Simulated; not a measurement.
# (KCl)2(SnTe)1 [001] superlattice, started as rocksalt type: phonon inputs changed

Aim: a phonon run on (KCl)2(SnTe)1 [001] superlattice, started as rocksalt type at the usual settings, then tests of other inputs against it.

Method: DFT PBEsol, scalar-relativistic, plane waves, PAW.

The structure was built from a prototype and need not be the compound's stable phase.

## Step 1: The starting structure

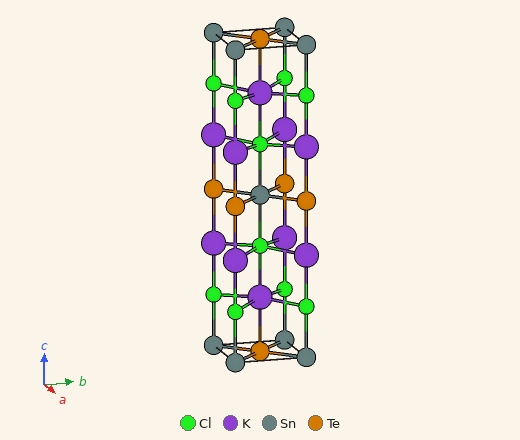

The starting structure, seen slightly off an axis (chlorine green, potassium purple, tin teal, tellurium orange). This picture shows the conventional cell, with its axes. Some periodic images of atoms are drawn too.

Coordinates:

```cif
data_structure
_symmetry_space_group_name_H-M 'P 1'
_symmetry_Int_Tables_number 1
_cell_length_a 4.4191
_cell_length_b 4.4191
_cell_length_c 10.0841
_cell_angle_alpha 102.657
_cell_angle_beta 77.343
_cell_angle_gamma 90.000
_cell_volume 187.24
loop_
_atom_site_label
_atom_site_type_symbol
_atom_site_fract_x
_atom_site_fract_y
_atom_site_fract_z
_atom_site_occupancy
Cl1 Cl 0.50432 0.49568 0.99137 1
Cl2 Cl 0.82902 0.17098 0.34197 1
K3 K 0.99351 0.00649 0.01299 1
K4 K 0.33983 0.66017 0.32035 1
Sn5 Sn 0.66667 0.33333 0.66667 1
Te6 Te 0.16667 0.83333 0.66667 1
```

## Step 2: Linear response at the zone centre

The cell comes from relaxations at this level that are not shown. The zone centre is the only wavevector solved here; it holds the modes that light can see, as far as symmetry allows. No field response is asked.

Input file input.yaml:

```yaml
crystal:
  lattice:
    - [3.1247977111, 3.1247977111, 0.0]
    - [-3.1247977111, 3.1247977111, 0.0]
    - [3.1247977111, 0.0, 9.5877745561]
  atoms:
    - { symbol: Cl, position: [0.5043161203, 0.4956838797, -0.0086322405] }
    - { symbol: Cl, position: [0.8290172131, 0.1709827869, 0.3419655739] }
    - { symbol: K, position: [-0.0064938357, 0.0064938357, 0.0129876715] }
    - { symbol: K, position: [0.3398271691, 0.6601728309, 0.3203456619] }
    - { symbol: Sn, position: [0.6666666667, 0.3333333333, 0.6666666667] }
    - { symbol: Te, position: [0.1666666667, 0.8333333333, 0.6666666667] }
kpoints:
  mp_grid: { grid: [8, 8, 8] }
hamiltonian:
  xc: pbesol
scf:
  occupations: { method: fixed }
output:
  eigenvalues: true
phonons:
  method: dfpt
```

Command:

```sh
$ dft run input.yaml --threads 8 --pin off --max-ram 14336MiB --backend cpu --events-out ev --progress --plain --runs-dir out
```

Numbers of over 12 decimals in the logs are rounded to 6 here.

The log of the run:

```text
Warning: crystal.symmetry: narrowed to the stabiliser of the run's FFT grids — unitary ops 16 → 4. A phonons.method: dfpt run fills in the rows of the dynamical matrix that it does not solve by its symmetry operations, which is exact only for operations that map its FFT grids onto themselves: filled in by any other, the frequencies could depend on the order in which like atoms are typed, or, by more than the grids' own error, on where the crystal sits among the grids' points. Excluded: 12 operations. The run can therefore solve more perturbations, solve them on more k-points, or both, and cost more. [rest of the remark cut]
Engine: dft, x86_64-unknown-linux-gnu
Pseudopotentials: kind: paw
Pseudopotential: Cl, paw, valence charge 7, recommended cutoff 420 eV (normal), Cl.paw
Pseudopotential: K, paw, valence charge 9, recommended cutoff 420 eV (normal), K.paw
Pseudopotential: Sn, paw, valence charge 14, recommended cutoff 420 eV (normal), Sn.paw
Pseudopotential: Te, paw, valence charge 16, recommended cutoff 420 eV (normal), Te.paw
Functional definition: PBEsol
  exchange = pbesol_x
  correlation = pbesol_c
Crystal: 6 atoms, lattice volume = 187.237 Å³
Basis set: ecut = 420 eV, 3697 PW (Γ), exchange–correlation on 60×60×144 points (8 copies of the dense FFT grid, shifted against one another)
Bands: 38, of which v1, the nominal top of the filled ones, is band 31 counted from 1 (30 counted from 0)
Symmetry: 16 space group operations
k-points: 150 of 512 (irreducible under 2 space group operations, time reversal used)
Non-local potential: Cl, projectors of the file, l = 0: 2, l = 1: 2, l = 2: 2
Non-local potential: K, projectors of the file, l = 0: 3, l = 1: 2, l = 2: 2
Non-local potential: Sn, projectors of the file, l = 0: 2, l = 1: 2, l = 2: 2, l = 3: 2
Non-local potential: Te, projectors of the file, l = 0: 2, l = 1: 2, l = 2: 2, l = 3: 2
PAW form: soft (Blöchl's): semilocal exchange-correlation on the pseudo side does not see the compensation charge
PAW frozen core: Cl, regenerated for the run's functional, and the local potential with it (the file was generated under x = pbe(κ = 0.804, μ = 0.219515), c = pbe(β = 0.066725))
PAW frozen core: K, regenerated for the run's functional, and the local potential with it (the file was generated under x = pbe(κ = 0.804, μ = 0.219515), c = pbe(β = 0.066725))
PAW frozen core: Sn, regenerated for the run's functional, and the local potential with it (the file was generated under x = pbe(κ = 0.804, μ = 0.219515), c = pbe(β = 0.066725))
PAW frozen core: Te, regenerated for the run's functional, and the local potential with it (the file was generated under x = pbe(κ = 0.804, μ = 0.219515), c = pbe(β = 0.066725))
PAW one-centre angular grid: Cl, 110 points (default); XC on 64 Gauss nodes
PAW one-centre angular grid: K, 110 points (default); XC on 64 Gauss nodes
PAW one-centre angular grid: Sn, 590 points (default); XC on 64 Gauss nodes
PAW one-centre angular grid: Te, 590 points (default); XC on 64 Gauss nodes
Initial density: superposition of atomic densities (neutral atoms: chi_scale 0, normalization atom), corrected by the library's trained network
Initial wavefunctions: pseudopotential atomic-orbital guess
Functional: x = pbesol(κ = 0.804, μ = 0.123457), c = pbesol(β = 0.046)
SCF iter   1: F=—  HF=-18012.698797 eV  |F-HF|=—  |Δ(HF+E_count)|=         —  Δρ=4.20e-3  dr2=9.03e-2  ethr=1.77e-3  ⟨swp⟩=5.1  Hψ=21689  notcnv=0  defer=673
preconditioner: auto → Resta (q_TF=auto, 2.269 Å⁻¹)  ε∞=2.9  [insulator: Δε(μ)=0.463 eV  Ē_g=11.990 eV  n_scr=42 (ndim 8)  ℏωp=16.7 eV  f_vac=0.078  ε∞_Penn≈2.9]
SCF iter   2: F=—  HF=-18012.672932 eV  |F-HF|=—  |Δ(HF+E_count)|=   2.59e-2  Δρ=1.50e-3  dr2=1.15e-2  ethr=1.46e-4  ⟨swp⟩=2.6  Hψ=8301  notcnv=0  defer=749
SCF iter   3: F=—  HF=-18012.669354 eV  |F-HF|=—  |Δ(HF+E_count)|=   3.58e-3  Δρ=4.83e-4  dr2=1.07e-3  ethr=1.85e-5  ⟨swp⟩=3.7  Hψ=8014  notcnv=0  defer=749
SCF iter   4: F=—  HF=-18012.669133 eV  |F-HF|=—  |Δ(HF+E_count)|=   2.21e-4  Δρ=1.35e-4  dr2=4.84e-5  ethr=1.72e-6  ⟨swp⟩=2.3  Hψ=7372  notcnv=0  defer=749
SCF iter   5: F=—  HF=-18012.669144 eV  |F-HF|=—  |Δ(HF+E_count)|=   1.09e-5  Δρ=4.57e-5  dr2=4.71e-6  ethr=7.81e-8  ⟨swp⟩=2.0  Hψ=10018  notcnv=0  defer=723
SCF iter   6: F=—  HF=-18012.669146 eV  |F-HF|=—  |Δ(HF+E_count)|=   2.00e-6  Δρ=8.98e-6  dr2=2.48e-7  ethr=7.60e-9  ⟨swp⟩=2.5  Hψ=9837  notcnv=0  defer=546
SCF iter   7: F=—  HF=-18012.669146 eV  |F-HF|=—  |Δ(HF+E_count)|=   2.67e-7  Δρ=2.70e-6  dr2=1.59e-8  ethr=3.99e-10  ⟨swp⟩=2.0  Hψ=7053  notcnv=0  defer=552
SCF iter   8: F=—  HF=-18012.669146 eV  |F-HF|=—  |Δ(HF+E_count)|=   1.70e-8  Δρ=7.72e-7  dr2=1.66e-9  ethr=2.57e-11  ⟨swp⟩=2.0  Hψ=8968  notcnv=0  defer=551
SCF iter   9: F=—  HF=-18012.669146 eV  |F-HF|=—  |Δ(HF+E_count)|=  4.80e-10  Δρ=2.28e-7  dr2=1.26e-10  ethr=2.68e-12  ⟨swp⟩=2.0  Hψ=10018  notcnv=0  defer=551
SCF iter  10: F=-18012.669146 eV  HF=-18012.669146 eV  |F-HF|=1.82e-11  |Δ(HF+E_count)|=  1.56e-10  Δρ=6.84e-8  dr2=1.06e-11  ethr=1.00e-12  ⟨swp⟩=17.0  Hψ=41493  notcnv=0
SCF 1 converged in 10 iterations: F = -18012.669146 eV  dr2 = 1.06e-11
  greatest PAW one-centre occupation: 0.998 electrons in one spin orbital (limit 2), on the Te atom at site 5 (counted from 0), in its partial waves of l = 2
DFPT response loops at Γ: preconditioner auto → Resta (q_TF=auto, 2.269 Å⁻¹)  ε∞=11.3 (no band partly filled); β = 1.00, the filter's whole step (`scf.mixing.beta` (0.50) is not read by the response loops at its default; to damp them type it under 1.00, their step now; it binds the ground state too); Broyden in place of MSR1
SCF converged after 10 iterations
Free energy (F): -18012.669146 eV
Harris-Foulkes:  -18012.669146 eV  (|F-HF|=1.82e-11)
Internal energy: -18012.669146 eV  (E = F + TS)
E sigma→0 (E₀):  -18012.669146 eV
Fermi energy:    6.106042 eV
--- Per-component energies (eV) ---
  E_band       = -665.086945
  E_kinetic    = 1196.730214
  E_local      = -4698.542289  (includes V_loc(G=0)·N_el)
  E_nonlocal   = -253.904344
  E_hartree    = 2322.825641
  E_xc         = -983.206509
  E_vxc        = -772.915290  (∫ρ·V_xc dr)
  E_paw        = -11453.181815  (= ΣΔE_a)
  E_vpaw       = -782.106526  (= ΣTr[D̂ρ^β])
  E_aug_tail   = -0.000001  (compensation charges beyond the density's cutoff)
  E_ewald      = -4144.422332
  E_core_change = 1.032289  (= ΣΔE_core)
  E_smearing   = -0.000000  (= −TS)
  E_closure    = -0.000000  (closes the sum)
  Σ components = -18012.669146   (vs F -18012.669146, Δ=0.00e0)
--- Band table (eV; the first three rows and the last of 150) ---
  k-point 0: bands = [... 27 lower, 2.2695, 3.4108, 3.4108, 3.7970, 8.0016, 8.3237, 8.9974, 9.0528, ... 3 higher]
  k-point 1: bands = [... 27 lower, 2.2915, 3.4084, 3.4084, 3.7505, 7.9647, 8.4449, 8.8771, 9.2113, ... 3 higher]
  k-point 2: bands = [... 27 lower, 2.3559, 3.4027, 3.4027, 3.6294, 7.9484, 8.6815, 8.7728, 9.4284, ... 3 higher]
  k-point 149: bands = [... 27 lower, 2.0491, 2.1851, 2.3448, 4.3172, 7.5854, 8.6320, 9.4355, 9.4783, ... 3 higher]
--- Phonons (Γ-DFPT): 12 representative perturbations + reference, on 150 of 512 k-points (Σ response iterations 39) ---
  ASR residual: 5.182e-5 → 0.000e0 eV/Å²; symmetrization residual: 2.059e-5 eV/Å²
  The last average, over the group as it would stand without the narrowing to the FFT grids, took up to 7.455e-6 eV/Å² of the zone centre's force constants
  ASR residual per site (eV/Å²): 4.25e-5 4.25e-5 3.79e-5 3.79e-5 5.18e-5 3.09e-5
  Γ frequencies (cm⁻¹): -56.22 -56.22 0.00 0.00 0.00 38.45 39.68 39.68 50.23 50.23 80.63 127.29 137.85 137.85 139.35 139.35 143.19 146.53
  non-analytic LO–TO correction: not included (Born effective charges unavailable; polar crystals: no LO–TO splitting at Γ)
```

Elapsed: 98 s, on 8 threads of AMD EPYC 9R14 (Zen 4), shared host; peak memory 3.7 GiB.

The column dr2 measures how far the density is from self-consistency, as an energy; F and HF (Harris–Foulkes) agree once it is small.

Numbers from this step:

| Item | Value |
| --- | --- |
| gap on the k-mesh | 0.4720 eV |
| volume per atom | 31.21 Å³ |
| sum-rule residual before enforcement | 5.18e-5 eV/Å² |
| point group | 4/mmm |
| highest optical mode at the zone centre (no LO-TO term) | 146.5 cm⁻¹ |
| lowest optical zone-centre mode | -56.22 cm⁻¹ |

Without the LO-TO term. Patterns of degenerate modes are one choice out of their space. The modes at Γ (shares of kinetic energy by element, %) (negative means imaginary):

```
mode  frequency (cm⁻¹)  symmetry  Cl %  K %  Sn %  Te %
   1             -56.2        Eu     1    1    42    56
   2             -56.2        Eu     1    1    42    56
   3               0.0  acoustic    18   20    30    32
   4               0.0  acoustic    18   20    30    32
   5               0.0  acoustic    18   20    30    32
   6              38.5       A2u    50    2    48     0
   7              39.7        Eu    23   38    27    11
   8              39.7        Eu    23   38    27    11
   9              50.2        Eg    44   56     0     0
  10              50.2        Eg    44   56     0     0
  11              80.6       A2u    27    2    21    51
  12             127.3       A1g    76   24     0     0
  13             137.8        Eu    58   41     0     0
  14             137.8        Eu    58   41     0     0
  15             139.3        Eg    56   44     0     0
  16             139.3        Eg    56   44     0     0
  17             143.2       A2u     6   76     1    17
  18             146.5       A1g    24   76     0     0
```

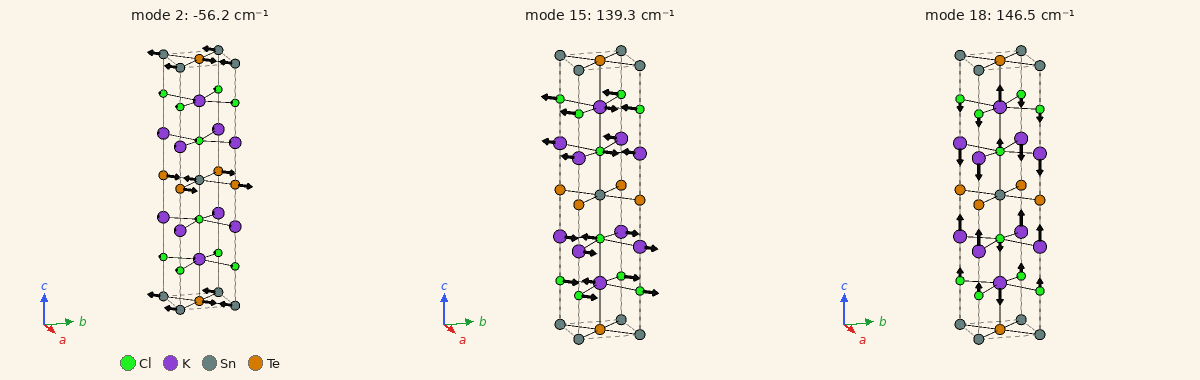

Displacement patterns of modes 2, 15 and 18 at Γ; arrows are exaggerated. Some periodic images of atoms are drawn too.

Before it was imposed, the acoustic sum rule was missed by 5.2e-5 eV/Å². Small misses are needed for a sound result but don't prove that mesh and cutoff are converged. The lowest optical mode is imaginary, 56.2i cm⁻¹, so the energy falls along it.

## Step 3: Test: a typed displacement of 0.03 Å

The change under test: a typed displacement of 0.03 Å. A short step drowns in force noise and a long one picks up anharmonic terms. Against the base run the input also has finite displacements, to which this key belongs, in place of linear response, in the unit cell.

input.yaml: that of step 2 with these lines changed.

```diff
@@ -21,2 +21,4 @@
 phonons:
-  method: dfpt
+  method: fd
+  supercell: [1, 1, 1]
+  amplitude: 0.03
```

The log of the run:

```text
Engine: dft, x86_64-unknown-linux-gnu
Pseudopotentials: kind: paw
Pseudopotential: Cl, paw, valence charge 7, recommended cutoff 420 eV (normal), Cl.paw
Pseudopotential: K, paw, valence charge 9, recommended cutoff 420 eV (normal), K.paw
Pseudopotential: Sn, paw, valence charge 14, recommended cutoff 420 eV (normal), Sn.paw
Pseudopotential: Te, paw, valence charge 16, recommended cutoff 420 eV (normal), Te.paw
Functional definition: PBEsol
  exchange = pbesol_x
  correlation = pbesol_c
Crystal: 6 atoms, lattice volume = 187.237 Å³
Basis set: ecut = 420 eV, 3697 PW (Γ), exchange–correlation on 60×60×144 points (8 copies of the dense FFT grid, shifted against one another)
Bands: 38, of which v1, the nominal top of the filled ones, is band 31 counted from 1 (30 counted from 0)
Symmetry: 16 space group operations
k-points: 59 of 512
Non-local potential: Cl, projectors of the file, l = 0: 2, l = 1: 2, l = 2: 2
Non-local potential: K, projectors of the file, l = 0: 3, l = 1: 2, l = 2: 2
Non-local potential: Sn, projectors of the file, l = 0: 2, l = 1: 2, l = 2: 2, l = 3: 2
Non-local potential: Te, projectors of the file, l = 0: 2, l = 1: 2, l = 2: 2, l = 3: 2
PAW form: soft (Blöchl's): semilocal exchange-correlation on the pseudo side does not see the compensation charge
PAW frozen core: Cl, regenerated for the run's functional, and the local potential with it (the file was generated under x = pbe(κ = 0.804, μ = 0.219515), c = pbe(β = 0.066725))
PAW frozen core: K, regenerated for the run's functional, and the local potential with it (the file was generated under x = pbe(κ = 0.804, μ = 0.219515), c = pbe(β = 0.066725))
PAW frozen core: Sn, regenerated for the run's functional, and the local potential with it (the file was generated under x = pbe(κ = 0.804, μ = 0.219515), c = pbe(β = 0.066725))
PAW frozen core: Te, regenerated for the run's functional, and the local potential with it (the file was generated under x = pbe(κ = 0.804, μ = 0.219515), c = pbe(β = 0.066725))
PAW one-centre angular grid: Cl, 110 points (default); XC on 64 Gauss nodes
PAW one-centre angular grid: K, 110 points (default); XC on 64 Gauss nodes
PAW one-centre angular grid: Sn, 590 points (default); XC on 64 Gauss nodes
PAW one-centre angular grid: Te, 590 points (default); XC on 64 Gauss nodes
Initial density: superposition of atomic densities (neutral atoms: chi_scale 0, normalization atom), corrected by the library's trained network
Initial wavefunctions: pseudopotential atomic-orbital guess
Functional: x = pbesol(κ = 0.804, μ = 0.123457), c = pbesol(β = 0.046)
SCF iter   1: F=—  HF=-18012.698695 eV  |F-HF|=—  |Δ(HF+E_count)|=         —  Δρ=4.20e-3  dr2=9.02e-2  ethr=1.77e-3  ⟨swp⟩=5.2  Hψ=8566  notcnv=0  defer=262
preconditioner: auto → Resta (q_TF=auto, 2.269 Å⁻¹)  ε∞=2.9  [insulator: Δε(μ)=0.463 eV  Ē_g=11.990 eV  n_scr=42 (ndim 8)  ℏωp=16.7 eV  f_vac=0.078  ε∞_Penn≈2.9]
SCF iter   2: F=—  HF=-18012.672940 eV  |F-HF|=—  |Δ(HF+E_count)|=   2.58e-2  Δρ=1.49e-3  dr2=1.15e-2  ethr=1.45e-4  ⟨swp⟩=2.5  Hψ=3268  notcnv=0  defer=294
SCF iter   3: F=—  HF=-18012.669358 eV  |F-HF|=—  |Δ(HF+E_count)|=   3.58e-3  Δρ=4.83e-4  dr2=1.07e-3  ethr=1.85e-5  ⟨swp⟩=3.6  Hψ=3125  notcnv=0  defer=294
SCF iter   4: F=—  HF=-18012.669137 eV  |F-HF|=—  |Δ(HF+E_count)|=   2.21e-4  Δρ=1.34e-4  dr2=4.80e-5  ethr=1.72e-6  ⟨swp⟩=2.4  Hψ=2903  notcnv=0  defer=294
SCF iter   5: F=—  HF=-18012.669145 eV  |F-HF|=—  |Δ(HF+E_count)|=   8.86e-6  Δρ=4.49e-5  dr2=4.65e-6  ethr=7.75e-8  ⟨swp⟩=2.0  Hψ=3939  notcnv=0  defer=282
SCF iter   6: F=—  HF=-18012.669146 eV  |F-HF|=—  |Δ(HF+E_count)|=   6.86e-7  Δρ=9.21e-6  dr2=2.64e-7  ethr=7.51e-9  ⟨swp⟩=2.0  Hψ=4061  notcnv=0  defer=215
SCF iter   7: F=—  HF=-18012.669146 eV  |F-HF|=—  |Δ(HF+E_count)|=   2.71e-7  Δρ=2.83e-6  dr2=1.76e-8  ethr=4.26e-10  ⟨swp⟩=2.0  Hψ=2799  notcnv=0  defer=216
SCF iter   8: F=—  HF=-18012.669146 eV  |F-HF|=—  |Δ(HF+E_count)|=   1.84e-8  Δρ=8.67e-7  dr2=1.91e-9  ethr=2.84e-11  ⟨swp⟩=2.0  Hψ=3526  notcnv=0  defer=216
SCF iter   9: F=-18012.669146 eV  HF=-18012.669146 eV  |F-HF|=1.60e-10  |Δ(HF+E_count)|=  4.26e-10  Δρ=2.31e-7  dr2=1.30e-10  ethr=1.61e-12  ⟨swp⟩=14.8  Hψ=13939  notcnv=0
SCF 1 converged in 9 iterations: F = -18012.669146 eV  dr2 = 1.30e-10
[...]
Symmetry: 2 space group operations
k-points: 150 of 512 (time reversal used)
[...]
eigensolver tolerance schedule calibrated: the retry pair's looser diagonalisation under-reported the residual by θ = 0.41 (0.11/decade); ethr = c·dr2/N_el runs at the constant in force after the calibration composes with the one it found (an armed cap, an earlier calibration), c = 7.9e-2
[...]
SCF 2 converged in 8 iterations: F = -18012.668892 eV  dr2 = 2.97e-11
[...]
SCF 3 converged in 8 iterations: F = -18012.669109 eV  dr2 = 4.17e-11
[...]
SCF 4 converged in 8 iterations: F = -18012.668553 eV  dr2 = 2.00e-11
Symmetry: 8 space group operations
k-points: 59 of 512 (time reversal used)
[...]
SCF 5 converged in 8 iterations: F = -18012.667975 eV  dr2 = 5.72e-11
[...]
SCF 6 converged in 6 iterations: F = -18012.667984 eV  dr2 = 3.34e-11
[...]
```

Wall time 31 s (8 threads); peak memory 1.3 GiB.

The run was cut off at the time limit after its SCF cycle had converged; no result of it is taken.

The program's message: “Warning: RAYON”

## Step 4: What came out

| Quantity | Value |
| --- | --- |
| highest optical mode at the zone centre (no LO-TO term), base | 147 cm⁻¹ |
| lowest optical zone-centre mode, base | -56.2 cm⁻¹ |

In words: With a typed displacement of 0.03 Å the run was stopped at its time limit after 31 s, which says nothing on the setting. The base run itself has imaginary modes: it ran to its end, but the structure is not a minimum. Spin-orbit coupling is left out, which can matter for the heavy elements here. The starting cell was built on a prototype and not taken from a measurement, so the phase need not exist. These are harmonic frequencies at zero temperature: anharmonic shifts, linewidths and thermal expansion are left out.

[Logs are printed without paths, hosts, clocks, repeated set-up lines and the standing remarks that a program may print on its own settings, such as how far it seeks lower states.]

[Hosts, paths, dates, database ids (printed as entryN), source tags and the programs' standing remarks are cut or masked in the printed files.]
